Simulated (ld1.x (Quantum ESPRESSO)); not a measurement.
# A PAW potential for N, from input to tests

Do these settings give a usable potential? It is generated, then checked for transferability, scattering, ghosts and hardness.

Method: ld1.x (Quantum ESPRESSO) 7.5, PBE, scalar-relativistic.

**1. The atom and the settings**

The settings as typed:

```json
{
 "element": "nitrogen (N, Z = 7)",
 "type": "PAW",
 "frozen core": "[He]",
 "valence charge": "5",
 "reference configuration": "2s2 2p3",
 "partial waves": "2s (bound): rcut 0.60, rcutus 0.75 bohr; 2s channel at -0.85 Ry: rcut 0.60, rcutus 0.75 bohr; 2p (bound): rcut 2.25, rcutus 2.75 bohr; 2p channel at -0.15 Ry: rcut 2.25, rcutus 2.75 bohr; 3d channel at 0.05 Ry: rcut 2.20, rcutus 2.95 bohr; 3d channel at 1.75 Ry: rcut 2.20, rcutus 2.95 bohr",
 "local potential": "all-electron potential smoothed inside 0.85 bohr (lloc = -1)",
 "core correction": "Bessel-smoothed model core inside 0.70 bohr",
 "augmentation charge": "BESSEL, radius 0.60 bohr"
}
```

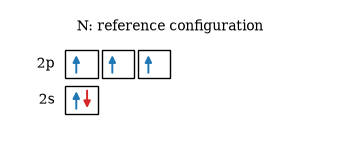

The outer shells as boxes. The arrows follow Hund's rule for the drawing; the calculation itself is spin-unpolarised.

**2. Generation**

N.in reads:

```
 &input
   title='N', zed=7., rel=1, dft='PBE', iswitch=3,
   config='[He] 2s2 2p3 3d-2',
   nld=3, rlderiv=3.20, eminld=-3.0, emaxld=5.0, deld=0.02
 /
 &inputp
   pseudotype=3, lpaw=.true., tm=.true., lloc=-1, rcloc=0.85,
   nlcc=.true., new_core_ps=.true., rcore=0.70,
   which_augfun='BESSEL', rmatch_augfun=0.60,
   file_pseudopw='N.UPF', file_wfcaegen='ae.wfc', file_wfcncgen='nc.wfc', file_beta='beta', file_chi='chi', file_wfcusgen='us.wfc'
 /
6
2S  1  0   2.00   0.00  0.60  0.75  0.0
2S  1  0   0.00  -0.85  0.60  0.75  0.0
2P  2  1   3.00   0.00  2.25  2.75  0.0
2P  2  1   0.00  -0.15  2.25  2.75  0.0
3D  3  2  -2.00   0.05  2.20  2.95  0.0
3D  3  2  -2.00   1.75  2.20  2.95  0.0
 &test
   configts(1)='2s2 2p3'
 /
```

Launch:

```bash
$ ld1.x < N.in > N.out
```

What the program wrote to N.out (without the banner and most projector matrices):

```text
     Program LD1 v.7.5
     --------------------------- All-electron run ----------------------------

     N
     scalar relativistic calculation

     atomic number is  7.00
     dft =PBE   lsd =0 sic =0 latt =0  beta=0.20 tr2=1.0E-14
     Exchange-correlation= PBE
                           (   1   4   3   4   0   0   0)
     mesh =1085 r(mesh) =  99.89202 a.u. xmin = -7.00 dx = 0.01250
     1 Ry =  13.60569312 eV, c = 137.03599908

     n l     nl                  e(Ry)          e(Ha)          e(eV)
     1 0     1S 1( 2.00)       -28.2764       -14.1382      -384.7204
     2 0     2S 1( 2.00)        -1.3658        -0.6829       -18.5828
     2 1     2P 1( 3.00)        -0.5211        -0.2606        -7.0900

     final scf error:  5.8E-15 reached in  23 iterations

     Etot =    -108.906480 Ry,     -54.453240 Ha,   -1481.748142 eV

     Ekin =     108.686336 Ry,      54.343168 Ha,    1478.752934 eV
     Encl =    -256.222520 Ry,    -128.111260 Ha,   -3486.084983 eV
     Eh   =      51.762930 Ry,      25.881465 Ha,     704.270546 eV
     Exc  =     -13.133226 Ry,      -6.566613 Ha,    -178.686639 eV

     normalization and overlap integrals

     s(1S/1S) =  1.000000  <r> =   0.2297  <r2> =    0.0714  r(max) =   0.1483
     s(2S/2S) =  1.000000  <r> =   1.3197  <r2> =    2.1153  r(max) =   1.0167
     s(2P/2P) =  1.000000  <r> =   1.4841  <r2> =    2.9193  r(max) =   0.9793

     ------------------------ End of All-electron run ------------------------

     --------------------- Generating PAW atomic setup --------------------

      Generating local potential from pseudized AE potential:
      Matching radius rcloc =   0.8500

      Local pseudo, rcloc= 0.843 Estimated cut-off energy=    33.54 Ry

      Computing core charge for nlcc:

       r > 0.71 : true rho core
      Core charge pseudized with two Bessel functions
      Integrated core pseudo-charge :   0.35
      Wfc-us  2S rcutus= 0.744  Estimated cut-off energy=    74.39 Ry
      Wfc-us  2S rcutus= 0.744  Estimated cut-off energy=    75.02 Ry
      Wfc-us  2P rcutus= 2.729  Estimated cut-off energy=    10.99 Ry
      Wfc-us  2P rcutus= 2.729  Estimated cut-off energy=    19.63 Ry
      Wfc-us  3D rcutus= 2.942  Estimated cut-off energy=    11.71 Ry
      Wfc-us  3D rcutus= 2.942  Estimated cut-off energy=    14.65 Ry

     Required augmentation: BESSEL   radius:    0.600000
     Suggested rho cutoff for augmentation: 274.46 Ry

     Estimated PAW energy =  -27.607656 Ryd

     The PAW screened D coefficients
     0.85668     1.15150     0.00000     0.00000     0.00000     0.00000
     1.15150     1.54737     0.00000     0.00000     0.00000     0.00000
     0.00000     0.00000    -0.49336    -0.18867     0.00000     0.00000
     0.00000     0.00000    -0.18867    -0.14980     0.00000     0.00000
     0.00000     0.00000     0.00000     0.00000    -0.00093    -0.00060
     0.00000     0.00000     0.00000     0.00000    -0.00060     0.03024

     The PAW descreened D coefficients (US)
     1.60314     2.11284     0.00000     0.00000     0.00000     0.00000
     2.11284     2.78669     0.00000     0.00000     0.00000     0.00000
     0.00000     0.00000    10.12517     4.35766     0.00000     0.00000
     0.00000     0.00000     4.35766     1.17997     0.00000     0.00000
     0.00000     0.00000     0.00000     0.00000     0.00768     0.14423
     0.00000     0.00000     0.00000     0.00000     0.14423     0.50686

     ------------------- End of pseudopotential generation -------------------

     [... the all-electron block is printed once more ...]


     Computing logarithmic derivative in   3.19108
     Computing logarithmic derivative in   3.19108
     Computing the partial wave expansion
     R is outside the sphere for l=    0 j= 0.00
     R is outside the sphere for l=    0 j= 0.00
     R is outside the sphere for l=    1 j= 0.00
     R is outside the sphere for l=    1 j= 0.00
     R is outside the sphere for l=    2 j= 0.00
     R is outside the sphere for l=    2 j= 0.00

     ---------------------- Testing the pseudopotential ----------------------

     N
     scalar relativistic calculation

     atomic number is  7.00   valence charge is  5.00
     dft = SLA  PW   PBX  PBC   lsd =0 sic =0 latt =0  beta=0.20 tr2=1.0E-14
     mesh =1085 r(mesh) =  99.89202 xmin = -7.00 dx = 0.01250

     n l     nl             e AE (Ry)        e PS (Ry)    De AE-PS (Ry)
     1 0     2S   1( 2.00)       -1.36581       -1.36583        0.00002
     2 1     2P   1( 3.00)       -0.52111       -0.52110       -0.00000

     eps = 8.7E-15  iter = 22

     Etot =    -108.906480 Ry,     -54.453240 Ha,   -1481.748142 eV
     Etotps =   -27.607695 Ry,     -13.803847 Ha,    -375.621822 eV

     Ekin =      20.451130 Ry,      10.225565 Ha,     278.251798 eV
     Encl =     -51.263397 Ry,     -25.631699 Ha,    -697.474051 eV
     Ehrt =      16.337801 Ry,       8.168901 Ha,     222.287113 eV
     Ecxc =     -13.133229 Ry,      -6.566614 Ha,    -178.686681 eV
     (Ecc =      -0.482848 Ry,      -0.241424 Ha,      -6.569480 eV)

     ---------------------- End of pseudopotential test ----------------------
```

Wall time 1.3 s (1 thread of Neoverse-V1, shared host). (Generation and the later configuration tests together.)

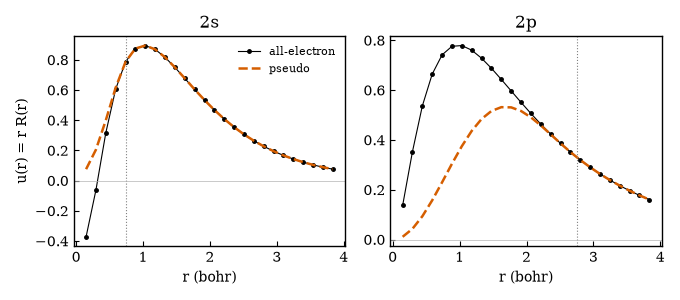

All-electron and pseudo partial waves (2s, 2p), with the matching radii dotted. The curves join 26 sampled radii.

**3. Testing the new file in other configurations**

N.test.in reads:

```
 &input
   title='N', zed=7., rel=1, dft='PBE', iswitch=2,
   config='[He] 2s2 2p3 3d-2'
 /
 &test
   file_pseudo='N.UPF', nconf=8,
   configts(1)='2s2 2p3',
   configts(2)='2s2 2p2',
   configts(3)='2s2 2p1',
   configts(4)='2s2 2p0',
   configts(5)='2s1 2p4',
   configts(6)='2s0 2p5',
   configts(7)='2s2 2p3.3',
   configts(8)='2s2 2p2.5'
 /
```

Launch:

```bash
$ ld1.x < N.test.in > N.test.out
```

N.test.out, the pseudopotential blocks, each with the warnings that came before it:

```text
     ---------------------- Testing the pseudopotential ----------------------

     N
     scalar relativistic calculation

     atomic number is  7.00   valence charge is  5.00
     dft =SLA  PW   PBX  PBC   lsd =0 sic =0 latt =0  beta=0.20 tr2=1.0E-14
     mesh =1085 r(mesh) =  99.89202 xmin = -7.00 dx = 0.01250

     n l     nl             e AE (Ry)        e PS (Ry)    De AE-PS (Ry)
     1 0     2S   1( 2.00)       -1.36581       -1.36583        0.00002
     2 1     2P   1( 3.00)       -0.52111       -0.52110       -0.00000

     eps = 7.8E-15  iter = 22

     Etot =    -108.906480 Ry,     -54.453240 Ha,   -1481.748142 eV
     Etotps =   -27.607696 Ry,     -13.803848 Ha,    -375.621842 eV

     Ekin =      20.451127 Ry,      10.225564 Ha,     278.251761 eV
     Encl =     -51.263398 Ry,     -25.631699 Ha,    -697.474066 eV
     Ehrt =      16.337803 Ry,       8.168901 Ha,     222.287128 eV
     Ecxc =     -13.133228 Ry,      -6.566614 Ha,    -178.686665 eV
     (Ecc =      -0.482848 Ry,      -0.241424 Ha,      -6.569480 eV)

     ---------------------- End of pseudopotential test ----------------------

     Warning: n=2, l=1 expected 0 nodes, found 1
     ---------------------- Testing the pseudopotential ----------------------

     N
     [...]
     n l     nl             e AE (Ry)        e PS (Ry)    De AE-PS (Ry)
     1 0     2S   1( 2.00)       -2.38592       -2.58758        0.20166  !
     2 1     2P   1( 2.00)       -1.52057       -1.49013       -0.03044  !

     eps = 2.3E-15  iter = 79

     Etot =    -107.907526 Ry,     -53.953763 Ha,   -1468.156687 eV
     Etotps =   -26.705351 Ry,     -13.352676 Ha,    -363.344815 eV
     dEtot_ae =       0.998954 Ry
     dEtot_ps =       0.902345 Ry,   Delta E=       0.096609 Ry

     [...]
     ---------------------- End of pseudopotential test ----------------------
```

6 tests gave no usable energy difference (2s2 2p1; 2s2 2p0; 2s1 2p4; 2s0 2p5; others); the test run stopped with "negative rho".

Energies count from the reference configuration 2s2 2p3; the error is all-electron less pseudo. A star marks tests that logged a warning.

| valence configuration | charge | ΔE all-electron (eV) | error AE − PS (meV) |
| --- | --- | --- | --- |
| 2s2 2p2 * | +1 | 13.591 | +1314 |

**4. Logarithmic derivatives**

Taken from the files of the generation run. The phase is arctan(r·u′/u) with u = r·R, unwrapped, with energies in Ry. A pole is an energy at which the radial function vanishes at the test radius. The pseudo phase is shifted by a multiple of π to meet the all-electron one at the reference energy. Levels narrower than the energy grid can be missing from the poles. Left out: p, where the overlap operator is not positive , so their phases aren't trusted. The last column is the largest difference on the grid between −1 and +1 Ry.

| channel | radius (bohr) | reference (Ry) | poles AE | poles PS | window around the reference with phases within 0.05 rad (Ry) | largest difference near zero (rad) |
| --- | --- | --- | --- | --- | --- | --- |
| s | 3.19 | -1.37 | -1.31, 2.31 | -1.31, 2.32 | the whole range | 0.002 |
| d | 3.19 | 0.05 | 2.16 | 2.09, 2.25 | below 2.1 | 0.003 |

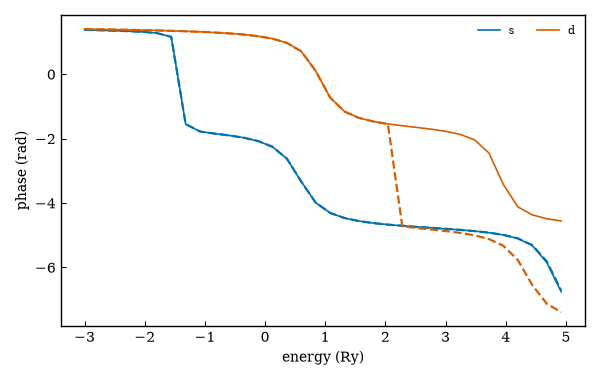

All-electron (solid) and pseudo (dashed) phases against energy.

**5. Cutoff and ghost test in a Bessel basis**

A separate test, outside the generator: the pseudo-atom's Hamiltonian at the reference potential is diagonalised in spherical Bessel functions j_l(qr) that vanish at 20 bohr, with q² up to the cutoff.

No cutoffs are read. The overlap operator is not positive in p (lowest eigenvalue -0.099), so the test is not defined there. The ghost test is not conclusive.

**6. Summary of results**

```
                                                quantity                                                                   value
                                                 cutoffs                                                          not determined
                                            bound ghosts                                                          not determined
                            largest test error (AE − PS)  +1314 meV, for 2s2 2p2 (this test logged a warning) (6 tests unsolved)
largest phase difference near zero energy, channels read                                                               0.003 rad
         lowest eigenvalue of the overlap (Bessel basis)                                                              -0.099 (p)
```

In words: The overlap operator is not positive definite in p, so a plane-wave run would break down once the basis is large enough. By total energies transferability is poor: the largest error is 1314 meV on 13.6 eV, for 2s2 2p2. The test run broke off, so later configurations gave nothing; the verdict rests on few tests. No cutoffs are read. Ghosts could not be judged. Near zero energy the phases of the channels with partial waves that could be evaluated agree within 0.003 rad. All of this concerns the isolated atom, not yet a solid.
